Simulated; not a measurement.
# Adsorbates on Mg(0001) at a quarter monolayer

Which adsorbates raise and which lower the work function of Mg(0001), and does electronegativity tell?

Set-up. Plane waves with PAW datasets (the program's set soft_2), PBE; unreconstructed slabs of 4 layers at the tabulated experimental lattice constant with the lower two held, one adsorbate in a 2×2 cell relaxed from the site named, 6×6 k-points (12×12 for the clean 1×1 cell), 18 Å of vacuum, dipole correction. The dipole per adsorbate is the change of the cell's dipole; electronegativities are Pauling's.

Results:

| system | starting site | electronegativity, adsorbate less metal | clean (eV) | covered (eV) | change (eV) | dipole per adsorbate (D) |
| --- | --- | --- | --- | --- | --- | --- |
| Cs/Mg(0001) | fcc | −0.52 | 3.79 | 1.87 | −1.92 | +1.78 |
| Li/Mg(0001) | fcc | −0.33 | 3.79 | 2.25 | −1.54 | +1.40 |
| Ba/Mg(0001) | fcc | −0.42 | 3.79 | 2.29 | −1.49 | +1.35 |
| La/Mg(0001) | fcc | −0.21 | 3.79 | 2.34 | −1.45 | +1.30 |
| Ca/Mg(0001) | fcc | −0.31 | 3.79 | 2.60 | −1.19 | +1.04 |
| Y/Mg(0001) | fcc | −0.09 | 3.79 | 2.68 | −1.11 | +0.96 |
| Mg/Mg(0001) | fcc | 0.00 | 3.79 | 3.32 | −0.47 | +0.37 |
| H/Mg(0001) | fcc | +0.89 | 3.79 | 3.67 | −0.12 | +0.08 |
| F/Mg(0001) | fcc | +2.67 | 3.79 | 3.69 | −0.10 | +0.08 |
| C/Mg(0001) | fcc | +1.24 | 3.79 | 3.69 | −0.10 | +0.05 |
| O/Mg(0001) | fcc | +2.13 | 3.79 | 3.92 | +0.14 | −0.15 |
| Cl/Mg(0001) | fcc | +1.85 | 3.79 | 4.10 | +0.31 | −0.34 |
| Br/Mg(0001) | fcc | +1.65 | 3.79 | 4.16 | +0.38 | −0.40 |
| I/Mg(0001) | fcc | +1.35 | 3.79 | 4.18 | +0.39 | −0.42 |
| B/Mg(0001) | fcc | +0.73 | 3.79 | 4.35 | +0.57 | −0.64 |
| Si/Mg(0001) | fcc | +0.59 | 3.79 | 4.75 | +0.96 | −0.93 |
| Se/Mg(0001) | fcc | +1.24 | 3.79 | 4.78 | +1.00 | −0.99 |
| S/Mg(0001) | fcc | +1.27 | 3.79 | 4.80 | +1.01 | −1.00 |

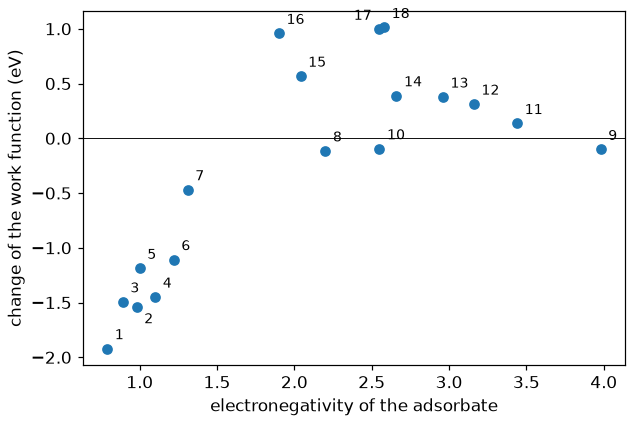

Change of the work function at 0.25 ML.

What this shows: The change runs from −1.92 eV (Cs/Mg(0001)) to +1.01 eV (S/Mg(0001)); falls of over 0.15 eV: 7, rises: 7, in between: 4. Over all rows it follows the electronegativity of the adsorbate loosely (correlation 0.72); among the 11 adsorbates with an electronegativity over 1.8 alone the correlation is −0.47. In the run itself the adsorbate sank to the height of the top metal layer or under it in C/Mg(0001). Of the 11 adsorbates whose electronegativity passes the metal's by 0.25 or more, 7 raise it by over 0.15 eV. A positive dipole has its positive end outwards. Worked for Cs/Mg(0001): +1.78 D is +0.371 e·Å, one in 35.7 Å², and the Helmholtz step −180.95 V·Å × p/A is −1.88 eV against a change of −1.92 eV; what is left is a shift on the thin slab's other side.

Caveats: In La/Mg(0001), Y/Mg(0001) and Mg/Mg(0001) the run itself pulled a metal atom over 0.6 Å out of the top layer, so the surface is rebuilt. One starting site was run; real layers may sit elsewhere, sink into the surface or rebuild it. Changes under about 0.15 eV are within the error of slabs this thin. The runs are without spin. The table is a selection: not every member that was run is listed.

Wall times in the study that this comes from, which may hold more runs than are used here (PBE, cutoff 420 eV), on shared hosts:

| run | formula | atoms | k-mesh | hardware | runs | wall time |
| --- | --- | --- | --- | --- | --- | --- |
| relaxation of atoms | Mg; Mg4S | 4 to 5 | 12×12×1 | 2 threads of Arm Neoverse V1 | 4 | 7.3 to 19 s each |
| relaxation of atoms and DOS | CsMg16; BaMg16; Mg16S | 17 | 6×6×1 | 2 threads of Arm Neoverse V1 | 3 | 99 s to 2.8 min each |
| relaxation of atoms | Mg; LiMg4 | 4 to 5 | 12×12×1 | 2 threads of Intel Xeon Platinum 8488C (Sapphire Rapids) | 2 | 5.8 to 12 s each |
| relaxation of atoms and DOS | LiMg16 | 17 | 6×6×1 | 2 threads of Intel Xeon Platinum 8488C (Sapphire Rapids) | 1 | 67 s |
| relaxation of atoms | various | 4 to 37 | 4×4×1 to 12×12×1 | 4 threads of Arm Neoverse V1 | 16 | 3.8 s to 15 min each |
| relaxation of atoms and DOS | various | 17 to 18 | 6×6×1 | 4 threads of Arm Neoverse V1 | 10 | 56 s to 8.2 min each |
| relaxation of atoms | Mg | 4 | 12×12×1 | 2 threads of Arm Neoverse V2 | 1 | 5.4 s |
| relaxation of atoms and DOS | CaMg16 | 17 | 6×6×1 | 2 threads of Arm Neoverse V2 | 1 | 1.8 min |
| relaxation of atoms | various | 4 to 5 | 12×12×1 | 2 threads of Arm Neoverse N1 | 8 | 12 to 61 s each |
| relaxation of atoms and DOS | various | 17 | 6×6×1 | 2 threads of Arm Neoverse N1 | 4 | 2.7 to 3.5 min each |
| relaxation of atoms | Mg; Mg4Br; Mg4I | 4 to 5 | 12×12×1 | 4 threads of Arm Neoverse V2 | 4 | 3.1 to 9 s each |
| relaxation of atoms and DOS | Mg16Br; Mg16I | 17 | 6×6×1 | 4 threads of Arm Neoverse V2 | 2 | 46 to 47 s each |
| relaxation of atoms | Mg; Mg4Se | 4 to 5 | 12×12×1 | 4 threads of Intel Xeon 6975P-C (Granite Rapids) | 2 | 2.3 to 5.7 s each |
| relaxation of atoms and DOS | Mg16Se | 17 | 6×6×1 | 4 threads of Intel Xeon 6975P-C (Granite Rapids) | 1 | 46 s |
